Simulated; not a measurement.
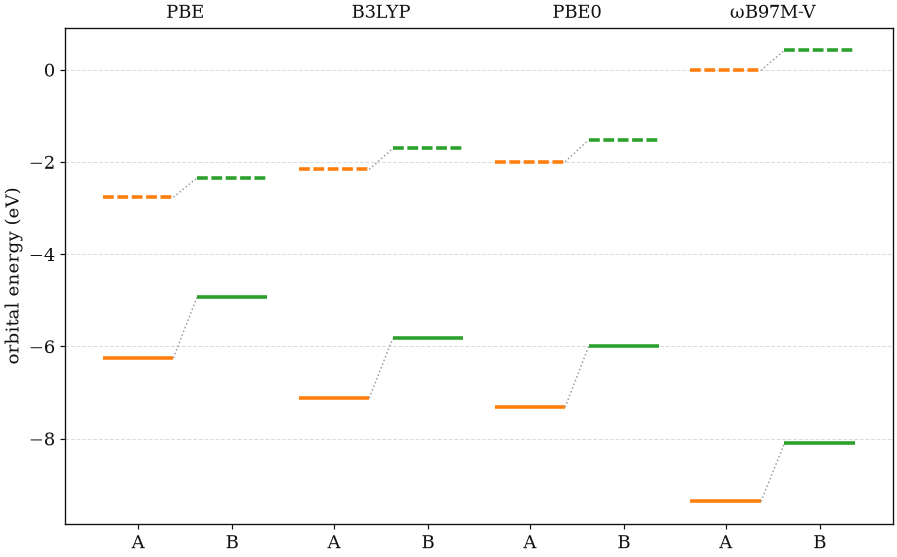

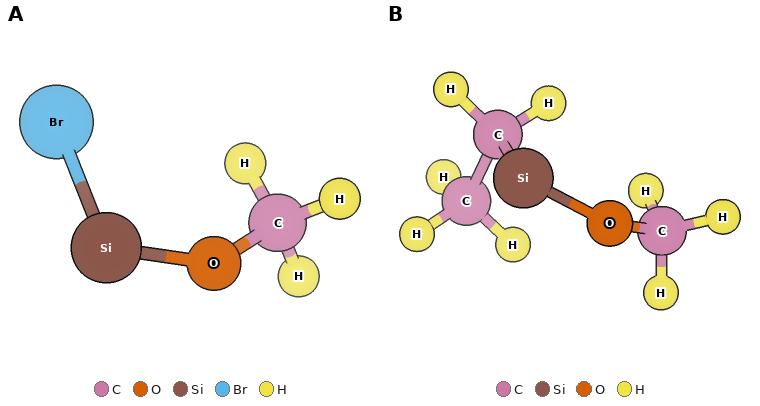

One change: A, CH₃BrOSi (SMILES CO[Si]Br), becomes B, C₃H₈OSi (SMILES CC[Si]OC). Br on Si is replaced by C₂H₅. HOMO (solid) and LUMO (dashed) computed in def2-TZVPP at PBE0-D4/def2-TZVP geometries, both minima by their frequencies, gas phase. Empty levels above zero depend strongly on the basis.

> What does the change do to HOMO and LUMO?

PBE: the HOMO rises by 1.31 eV, the LUMO rises by 0.42 eV, and the separation goes from 3.49 to 2.59 eV. B3LYP: the HOMO rises by 1.29 eV, the LUMO rises by 0.45 eV, and the separation goes from 4.96 to 4.12 eV. PBE0: the HOMO rises by 1.32 eV, the LUMO rises by 0.47 eV, and the separation goes from 5.32 to 4.48 eV. ωB97M-V: the HOMO rises by 1.27 eV, the LUMO rises by 0.44 eV, and the separation goes from 9.35 to 8.52 eV.

> Do the functionals agree on the effect?

They agree on the direction for both levels; the HOMO shift lies between 1.27 and 1.32 eV and the LUMO shift between 0.42 and 0.47 eV, while the separations themselves differ by up to 5.9 eV between functionals.

Note: one conformer of each flexible molecule.
